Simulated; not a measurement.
**CH7NSSi: nudged elastic band**

System: CH7NSSi.
Method: RKS B3LYP-D4/def2-SVP.

One setting was made poor on purpose. It belongs to a series of runs on one base structure; here: band between the two ends.

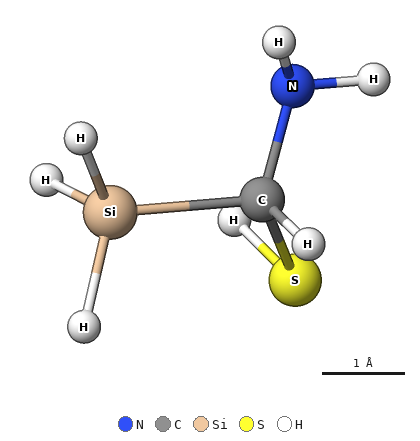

Figure 1. The starting structure (ball-and-stick view, seen at an oblique angle). Bond lengths as drawn: C–H 1.11 Å, C–N 1.45 Å, C–S 1.84 Å, C–Si 1.91 Å, H–N 1.02 Å, H–S 1.35 Å and H–Si 1.49 to 1.50 Å.

Key numbers:

| quantity | value |
| --- | --- |
| outcome | converged |
| highest image above the start | 2.966 eV |
| highest image above the end | 1.054 eV |
| hardware | 2 threads of Arm Neoverse V1, 24 GiB of memory available, shared host |
| wall time | 12 min (CPU time 24 min) |
| peak memory | 0.23 GiB |

A deliberately poor setting: straight start. Whether the highest image is a saddle point, and of what order, was not checked.

Input file:
```yaml
crystal:
  periodic: [false, false, false]
  atoms:
    - { symbol: "N", position_ang: [-0.787137, 1.142749, 0.605448] }
    - { symbol: C, position_ang: [-0.20576, 0.348572, -0.464298] }
    - { symbol: Si, position_ang: [1.190319, -0.766036, 0.204103] }
    - { symbol: S, position_ang: [-1.48966, -0.699933, -1.270919] }
    - { symbol: H, position_ang: [-0.08992, 1.769289, 1.011186] }
    - { symbol: H, position_ang: [-1.552298, 1.719929, 0.252002] }
    - { symbol: H, position_ang: [0.183476, 0.927002, -1.330304] }
    - { symbol: H, position_ang: [1.904196, -1.414137, -0.931077] }
    - { symbol: H, position_ang: [0.610573, -1.798041, 1.107704] }
    - { symbol: H, position_ang: [2.165732, 0.063988, 0.979594] }
    - { symbol: H, position_ang: [-1.864123, -1.350381, -0.142938] }
basis:
  gaussian: { orbitals: def2-SVP }
hamiltonian:
  xc: b3lyp
  dispersion: d4
neb:
  order_check: false
  images: 9
  f_tol: 0.03
  max_iterations: 57
  initial_path: linear
  final_atoms:
    - { symbol: "N", position_ang: [-0.59841136, 1.27681487, 0.20569116] }
    - { symbol: C, position_ang: [-0.1431458, 0.04728233, -0.52557] }
    - { symbol: Si, position_ang: [1.28428419, -0.85678559, 0.15234268] }
    - { symbol: S, position_ang: [-1.40783291, -0.65597172, -1.47668463] }
    - { symbol: H, position_ang: [0.20792726, 1.84024244, 0.50759151] }
    - { symbol: H, position_ang: [-1.16577445, 1.855267, -0.43119047] }
    - { symbol: H, position_ang: [-1.1926875, 1.13081005, 1.04966805] }
    - { symbol: H, position_ang: [2.0305436, -1.58807181, -0.91366338] }
    - { symbol: H, position_ang: [1.02902164, -1.87309145, 1.2440792] }
    - { symbol: H, position_ang: [2.19821837, 0.1605749, 0.79336776] }
    - { symbol: H, position_ang: [-2.17674503, -1.39407002, -0.58513089] }
```

Launch command:
```bash
dft run input.yaml --threads 2 --pin off --max-ram 3072MiB --backend cpu --events-out ev --progress --plain --runs-dir out
```

What the program printed:
```
Engine: dft, aarch64-unknown-linux-gnu
Functional definition: B3LYP
  parameter a0 = 0.2
  parameter ax = 0.72
  parameter ac = 0.81
  exchange = (1 - a0 - ax)*slater_x + ax*b88_x + a0*exact_x
  correlation = (1 - ac)*vwn_rpa_c + ac*lyp_c
1060 factors; integrals over basis functions are off by at most 3.0e-4 eV
mean field evaluation 1: about -21341.4935 eV, gradient 5.0e1 eV
mean field evaluation 2: about -21334.3611 eV, gradient 7.3e1 eV
mean field evaluation 4: about -21346.8781 eV, gradient 2.2e0 eV
mean field evaluation 8: about -21346.9067 eV, gradient 4.2e-2 eV
mean field -21346.90666409 eV, -784.4843504524 hartree, gradient 1.6e-5 eV, S^2 0.000000; 0 other end points of the search recorded, 0 dependent functions left out
the calculation of the forces begins
reference -21346.90692072 eV, -784.4843598833 hartree; 25, 25 occupied and 74, 74 virtual orbitals, 1060 factors
1060 factors; integrals over basis functions are off by at most 1.1e-3 eV
mean field evaluation 16: about -21339.4663 eV, gradient 4.8e1 eV
mean field -21344.99657157 eV, -784.4141558467 hartree, gradient 4.1e-5 eV, S^2 0.000000; 0 other end points of the search recorded, 0 dependent functions left out
[... from here on the field's lines of each further geometry are left out, up to the last ...]
NEB iter   1: max|band force component| = 5.697e0 eV/Å  barrier→ = 6.9662 eV  barrier← = 5.0532 eV  Δτ_max = 0.2000 Å  (300 SCF iters)
NEB iter   2: max|band force component| = 3.229e0 eV/Å  barrier→ = 5.7131 eV  barrier← = 3.8001 eV  Δτ_max = 0.2000 Å  (290 SCF iters)
NEB iter   3: max|band force component| = 8.732e0 eV/Å  barrier→ = 4.7304 eV  barrier← = 2.8175 eV  Δτ_max = 0.1010 Å  (275 SCF iters)
NEB iter   4: max|band force component| = 2.274e0 eV/Å  barrier→ = 4.4453 eV  barrier← = 2.5324 eV  Δτ_max = 0.2000 Å  (258 SCF iters)
NEB iter   5: max|band force component| = 1.313e0 eV/Å  barrier→ = 3.9452 eV  barrier← = 2.0322 eV  Δτ_max = 0.2000 Å  (248 SCF iters)
NEB iter   6: max|band force component| = 1.245e0 eV/Å  barrier→ = 3.4750 eV  barrier← = 1.5620 eV  Δτ_max = 0.2000 Å  (252 SCF iters)
NEB iter   7: max|band force component| = 1.571e0 eV/Å  barrier→ = 2.9665 eV  barrier← = 1.0535 eV  Δτ_max = 0.1004 Å  (250 SCF iters)
NEB iter   8: max|band force component| = 1.084e0 eV/Å  barrier→ = 3.0350 eV  barrier← = 1.1220 eV  Δτ_max = 0.2000 Å  (252 SCF iters)
NEB iter   9: max|band force component| = 1.419e0 eV/Å  barrier→ = 3.6347 eV  barrier← = 1.7217 eV  Δτ_max = 0.0998 Å  (255 SCF iters)
NEB iter  10: max|band force component| = 1.210e0 eV/Å  barrier→ = 3.5961 eV  barrier← = 1.6831 eV  Δτ_max = 0.1000 Å  (253 SCF iters)
NEB iter  11: max|band force component| = 6.669e-1 eV/Å  barrier→ = 3.4019 eV  barrier← = 1.4890 eV  Δτ_max = 0.2000 Å  (247 SCF iters)
NEB iter  12: max|band force component| = 6.443e0 eV/Å  barrier→ = 3.5508 eV  barrier← = 1.6379 eV  Δτ_max = 0.1004 Å  (249 SCF iters)
NEB iter  13: max|band force component| = 8.855e-1 eV/Å  barrier→ = 3.0395 eV  barrier← = 1.1265 eV  Δτ_max = 0.1999 Å  (237 SCF iters)
NEB iter  14: max|band force component| = 7.112e-1 eV/Å  barrier→ = 2.9486 eV  barrier← = 1.0356 eV  Δτ_max = 0.2000 Å  (250 SCF iters)
NEB iter  15: max|band force component| = 9.725e-1 eV/Å  barrier→ = 2.6032 eV  barrier← = 0.6902 eV  Δτ_max = 0.0999 Å  (244 SCF iters)
NEB iter  16: max|band force component| = 1.097e0 eV/Å  barrier→ = 2.4338 eV  barrier← = 0.5208 eV  Δτ_max = 0.0500 Å  (246 SCF iters)
NEB iter  17: max|band force component| = 5.485e-1 eV/Å  barrier→ = 2.3347 eV  barrier← = 0.4217 eV  Δτ_max = 0.1000 Å  (234 SCF iters)
NEB iter  18: max|band force component| = 5.300e-1 eV/Å  barrier→ = 2.2839 eV  barrier← = 0.3709 eV  CI = image 5  Δτ_max = 0.2000 Å  (241 SCF iters)
NEB iter  19: max|band force component| = 1.590e0 eV/Å  barrier→ = 2.6345 eV  barrier← = 0.7215 eV  CI = image 5  Δτ_max = 0.1007 Å  (247 SCF iters)
NEB iter  20: max|band force component| = 1.337e0 eV/Å  barrier→ = 2.7979 eV  barrier← = 0.8849 eV  CI = image 5  Δτ_max = 0.2000 Å  (240 SCF iters)
NEB iter  21: max|band force component| = 8.187e-1 eV/Å  barrier→ = 3.0517 eV  barrier← = 1.1387 eV  CI = image 5  Δτ_max = 0.2000 Å  (242 SCF iters)
NEB iter  22: max|band force component| = 9.337e-1 eV/Å  barrier→ = 3.1216 eV  barrier← = 1.2086 eV  CI = image 5  Δτ_max = 0.1134 Å  (244 SCF iters)
NEB iter  23: max|band force component| = 5.428e-1 eV/Å  barrier→ = 3.0808 eV  barrier← = 1.1678 eV  CI = image 5  Δτ_max = 0.1992 Å  (243 SCF iters)
NEB iter  24: max|band force component| = 7.392e-1 eV/Å  barrier→ = 3.0440 eV  barrier← = 1.1310 eV  CI = image 5  Δτ_max = 0.0999 Å  (237 SCF iters)
NEB iter  25: max|band force component| = 2.548e-1 eV/Å  barrier→ = 3.0248 eV  barrier← = 1.1119 eV  CI = image 5  Δτ_max = 0.1990 Å  (236 SCF iters)
NEB iter  26: max|band force component| = 3.774e-1 eV/Å  barrier→ = 2.9983 eV  barrier← = 1.0853 eV  CI = image 5  Δτ_max = 0.0998 Å  (227 SCF iters)
NEB iter  27: max|band force component| = 2.512e-1 eV/Å  barrier→ = 2.9871 eV  barrier← = 1.0741 eV  CI = image 5  Δτ_max = 0.0998 Å  (207 SCF iters)
NEB iter  28: max|band force component| = 9.775e-2 eV/Å  barrier→ = 2.9775 eV  barrier← = 1.0645 eV  CI = image 5  Δτ_max = 0.1349 Å  (230 SCF iters)
NEB iter  29: max|band force component| = 8.086e-2 eV/Å  barrier→ = 2.9699 eV  barrier← = 1.0569 eV  CI = image 5  Δτ_max = 0.0424 Å  (234 SCF iters)
NEB iter  30: max|band force component| = 7.221e-2 eV/Å  barrier→ = 2.9685 eV  barrier← = 1.0555 eV  CI = image 5  Δτ_max = 0.0280 Å  (229 SCF iters)
NEB iter  31: max|band force component| = 5.404e-2 eV/Å  barrier→ = 2.9678 eV  barrier← = 1.0548 eV  CI = image 5  Δτ_max = 0.0303 Å  (218 SCF iters)
NEB iter  32: max|band force component| = 4.415e-2 eV/Å  barrier→ = 2.9673 eV  barrier← = 1.0543 eV  CI = image 5  Δτ_max = 0.0226 Å  (218 SCF iters)
NEB iter  33: max|band force component| = 4.742e-2 eV/Å  barrier→ = 2.9670 eV  barrier← = 1.0540 eV  CI = image 5  Δτ_max = 0.0113 Å  (208 SCF iters)
NEB iter  34: max|band force component| = 4.081e-2 eV/Å  barrier→ = 2.9667 eV  barrier← = 1.0537 eV  CI = image 5  Δτ_max = 0.0113 Å  (197 SCF iters)
the calculation of the forces begins
reference -21344.95809156 eV, -784.4127417326 hartree; 25, 25 occupied and 74, 74 virtual orbitals, 1060 factors
1060 factors; integrals over basis functions are off by at most 1.0e-3 eV
mean field evaluation 2208: about -21343.9430 eV, gradient 1.7e-4 eV
mean field -21343.94302137 eV, -784.3754385912 hartree, gradient 2.2e-5 eV, S^2 0.000000; 1 other end points of the search recorded, 0 dependent functions left out
the calculation of the forces begins
reference -21343.94328330 eV, -784.3754482167 hartree; 25, 25 occupied and 74, 74 virtual orbitals, 1060 factors
NEB iter  35: max|band force component| = 2.710e-2 eV/Å  barrier→ = 2.9665 eV  barrier← = 1.0535 eV  CI = image 5  Δτ_max = 0.0000 Å  (441 SCF iters)
```

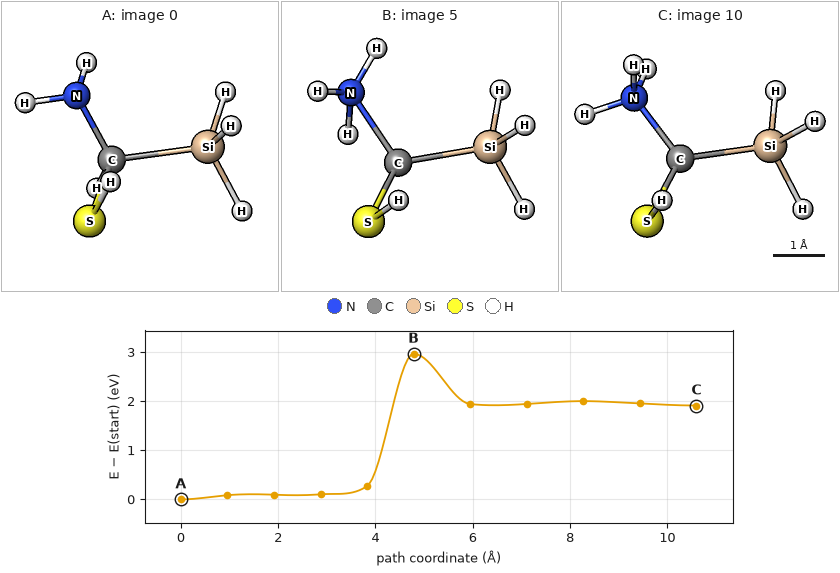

Figure 2. Images of the last band (counted from 0; ball-and-stick, seen at a tilt) above the energy along the path; the line is a cubic interpolation that uses the forces. The highest image is number 5, 2.966 eV above the start and 1.054 eV above the end (the climbing image); the end lies 1.913 eV above the start. The path is 10.60 Å long. The band converged in 35 iterations.

```
Total energy: -21344.34664754 eV, -784.3902715792 hartree
Atom 0 at    -0.596338     1.478700     0.164684 Å, force     0.022999    -0.001874    -0.007905 eV/Å
Atom 1 at    -0.180368     0.074333    -0.614302 Å, force    -0.012017    -0.015968     0.009553 eV/Å
Atom 2 at     1.233466    -0.824719     0.161522 Å, force    -0.006414     0.008219    -0.008453 eV/Å
Atom 3 at    -1.587505    -0.783903    -1.180263 Å, force     0.009175     0.006100     0.000796 eV/Å
Atom 4 at    -1.598893     1.542011     0.337501 Å, force     0.000464    -0.000543    -0.006113 eV/Å
Atom 5 at    -0.006029     1.734093     0.955533 Å, force    -0.007868     0.000888     0.007261 eV/Å
Atom 6 at    -0.172513     1.434723    -0.909437 Å, force    -0.005826     0.003829     0.002033 eV/Å
Atom 7 at     1.871388    -1.734084    -0.830030 Å, force     0.000159    -0.000058    -0.001034 eV/Å
Atom 8 at     0.835950    -1.648486     1.357912 Å, force     0.001877    -0.000965     0.000102 eV/Å
Atom 9 at     2.245142     0.170333     0.647342 Å, force    -0.000329     0.001615     0.001945 eV/Å
Atom 10 at    -1.978902    -1.500002    -0.069962 Å, force    -0.002218    -0.001244     0.001816 eV/Å
Dipole moment:    -0.184880     0.506235     0.474333 e Å
this run last wrote the band of iteration 35 to [file]
```

The last band as extended XYZ (Å, eV, eV/Å):
```
11
Properties=species:S:1:pos:R:3:forces:R:3 image=0 energy=-21347.31288
N    -0.7871    1.1427    0.6054    0.0073  -0.0059  -0.0115
C    -0.2058    0.3486   -0.4643    0.0040  -0.0015   0.0161
Si    1.1903   -0.7660    0.2041   -0.0046   0.0110  -0.0009
S    -1.4897   -0.6999   -1.2709   -0.0065  -0.0019  -0.0006
H    -0.0899    1.7693    1.0112   -0.0003  -0.0015   0.0007
H    -1.5523    1.7199    0.2520   -0.0044   0.0005   0.0026
H     0.1835    0.9270   -1.3303    0.0044   0.0036  -0.0072
H     1.9042   -1.4141   -0.9311    0.0006  -0.0006   0.0012
H     0.6106   -1.7980    1.1077   -0.0003  -0.0014  -0.0011
H     2.1657    0.0640    0.9796    0.0032  -0.0012   0.0011
H    -1.8641   -1.3504   -0.1429   -0.0034  -0.0011  -0.0005
11
Properties=species:S:1:pos:R:3:forces:R:3 image=1 energy=-21347.22666
N    -0.8680    1.1934    0.4983    0.0011  -0.0110   0.0094
C    -0.2510    0.3440   -0.4846    0.0050  -0.0008   0.0037
Si    1.1757   -0.7171    0.1957    0.0007  -0.0058   0.0036
S    -1.4690   -0.8045   -1.3302    0.0061   0.0026  -0.0043
H    -0.3426    1.2905    1.3624    0.0509   0.0313   0.0000
H    -1.1152    2.1150    0.1487   -0.0635  -0.0093  -0.0168
H     0.1535    0.8979   -1.3536    0.0096   0.0002   0.0066
H     1.8172   -1.4946   -0.8965    0.0002   0.0028  -0.0037
H     0.6401   -1.6341    1.2433    0.0003  -0.0130  -0.0036
H     2.1959    0.1769    0.8334    0.0005  -0.0093   0.0090
H    -1.8712   -1.4244   -0.1964   -0.0109   0.0123  -0.0041
11
Properties=species:S:1:pos:R:3:forces:R:3 image=2 energy=-21347.21741
N    -0.8802    1.2989    0.3953    0.0051   0.0031  -0.0076
C    -0.2907    0.3521   -0.5292    0.0001   0.0018  -0.0003
Si    1.1605   -0.6725    0.1689    0.0009   0.0015  -0.0007
S    -1.5312   -0.8074   -1.2970   -0.0036   0.0013   0.0052
H    -0.8455    0.9870    1.3647   -0.0281   0.0008  -0.0158
H    -0.4528    2.2203    0.3328    0.0172  -0.0137   0.0225
H     0.0739    0.9019   -1.4123   -0.0003  -0.0026  -0.0051
H     1.8040   -1.5392   -0.8572    0.0002   0.0002  -0.0006
H     0.6136   -1.5157    1.2750    0.0030   0.0032   0.0011
H     2.1901    0.2427    0.7551    0.0016   0.0032  -0.0049
H    -1.7763   -1.5252   -0.1755    0.0039   0.0012   0.0061
11
Properties=species:S:1:pos:R:3:forces:R:3 image=4 energy=-21347.04060
N    -0.6303    1.4511    0.3536   -0.0624  -0.0093   0.2098
C    -0.2367    0.3638   -0.5239   -0.0562   0.3606   0.0938
Si    1.2148   -0.7306    0.1065   -0.0285   0.1279  -0.0129
S    -1.6299   -0.7126   -1.1105    0.0129   0.1017   0.0198
H    -1.6236    1.5118    0.5365   -0.0519  -0.0385   0.1734
H    -0.0500    1.6129    1.1656   -0.1110  -0.1717   0.2911
H     0.0384    0.8998   -1.4412    0.3295  -0.7251  -0.7178
H     1.7658   -1.6381   -0.9422   -0.0981   0.1264  -0.0504
H     0.7875   -1.5737    1.2676   -0.1272   0.1092  -0.0690
H     2.3004    0.1776    0.5842    0.0447   0.0138   0.0251
H    -1.8710   -1.4191    0.0244    0.1483   0.1050   0.0371
11
Properties=species:S:1:pos:R:3:forces:R:3 image=5 energy=-21344.34639
N    -0.5963    1.4787    0.1647    0.0230  -0.0019  -0.0079
C    -0.1804    0.0743   -0.6143   -0.0120  -0.0160   0.0096
Si    1.2335   -0.8247    0.1615   -0.0064   0.0082  -0.0085
S    -1.5875   -0.7839   -1.1803    0.0092   0.0061   0.0008
H    -1.5989    1.5420    0.3375    0.0005  -0.0005  -0.0061
H    -0.0060    1.7341    0.9555   -0.0079   0.0009   0.0073
H    -0.1725    1.4347   -0.9094   -0.0058   0.0038   0.0020
H     1.8714   -1.7341   -0.8300    0.0002  -0.0001  -0.0010
H     0.8359   -1.6485    1.3579    0.0019  -0.0010   0.0001
H     2.2451    0.1703    0.6473   -0.0003   0.0016   0.0019
H    -1.9789   -1.5000   -0.0700   -0.0022  -0.0012   0.0018
11
Properties=species:S:1:pos:R:3:forces:R:3 image=6 energy=-21345.36989
N    -0.5754    1.3165   -0.0409    0.0090  -0.0031  -0.0254
C    -0.1495   -0.0464   -0.5031    0.0021  -0.0176   0.0163
Si    1.2509   -0.8484    0.3265   -0.0001  -0.0118   0.0088
S    -1.3949   -0.8788   -1.3704    0.0085  -0.0067  -0.0112
H    -1.4424    1.3420    0.5311    0.0240  -0.0187   0.0351
H     0.1676    1.7515    0.5222    0.0350  -0.0004  -0.0517
H    -0.7539    1.9402   -0.8415   -0.0702   0.0553   0.0093
H     2.0645   -1.6785   -0.6124    0.0134   0.0003   0.0121
H     0.9552   -1.7501    1.5028    0.0184  -0.0120   0.0150
H     2.1213    0.2532    0.8874   -0.0105   0.0015   0.0159
H    -2.1780   -1.4582   -0.3813   -0.0295   0.0133  -0.0242
11
Properties=species:S:1:pos:R:3:forces:R:3 image=8 energy=-21345.31027
N    -0.4602    1.3523   -0.1000   -0.0017   0.0079   0.0023
C    -0.2044   -0.1059   -0.3599    0.0001  -0.0056  -0.0027
Si    1.1716   -0.9272    0.4866    0.0009   0.0013  -0.0008
S    -1.2875   -0.8025   -1.5137    0.0021   0.0015   0.0004
H    -0.4543    1.6032    0.9012    0.0008  -0.0019  -0.0008
H     0.1906    2.0102   -0.5645   -0.0001  -0.0013   0.0000
H    -1.3967    1.5697   -0.4696    0.0004  -0.0011  -0.0004
H     2.4184   -1.2164   -0.3074   -0.0002  -0.0005   0.0000
H     0.7995   -2.2383    1.1130   -0.0002   0.0001   0.0004
H     1.6201    0.0058    1.5894   -0.0006   0.0001   0.0005
H    -2.3317   -1.3078   -0.7546   -0.0014  -0.0006   0.0010
11
Properties=species:S:1:pos:R:3:forces:R:3 image=9 energy=-21345.35852
N    -0.4677    1.3360   -0.0506   -0.0014  -0.0013   0.0016
C    -0.1554   -0.0807   -0.4105    0.0023   0.0003  -0.0035
Si    1.1042   -0.9686    0.5386   -0.0008   0.0004   0.0016
S    -1.0955   -0.6847   -1.7302    0.0083   0.0030  -0.0078
H     0.0876    1.6136    0.7699    0.0251   0.0012  -0.0076
H    -0.2593    2.0174   -0.8017   -0.0232  -0.0003  -0.0132
H    -1.4622    1.4926    0.1904   -0.0055  -0.0048   0.0304
H     2.3329   -1.4037   -0.2097   -0.0040  -0.0074   0.0037
H     0.6454   -2.2051    1.2611   -0.0042   0.0031   0.0091
H     1.5751    0.0109    1.5937   -0.0006   0.0033  -0.0011
H    -2.2397   -1.1847   -1.1305    0.0040   0.0027  -0.0133
11
Properties=species:S:1:pos:R:3:forces:R:3 image=10 energy=-21345.39991
N    -0.5638    1.2858    0.2451   -0.0076   0.0038  -0.0034
C    -0.1401    0.0681   -0.5239    0.0120  -0.0042   0.0054
Si    1.2601   -0.8958    0.1278   -0.0102  -0.0090  -0.0065
S    -1.4207   -0.5697   -1.4996    0.0047   0.0076   0.0011
H     0.2568    1.8170    0.5665   -0.0029  -0.0018  -0.0023
H    -1.1132    1.8995   -0.3742    0.0040  -0.0012   0.0022
H    -1.1643    1.1294    1.0828   -0.0005   0.0010   0.0011
H     1.9893   -1.6131   -0.9593   -0.0005   0.0011   0.0050
H     0.9739   -1.9389    1.1861    0.0034   0.0018  -0.0032
H     2.1996    0.0752    0.8028   -0.0013   0.0038  -0.0020
H    -2.2121   -1.3144   -0.6336   -0.0012  -0.0030   0.0025
```
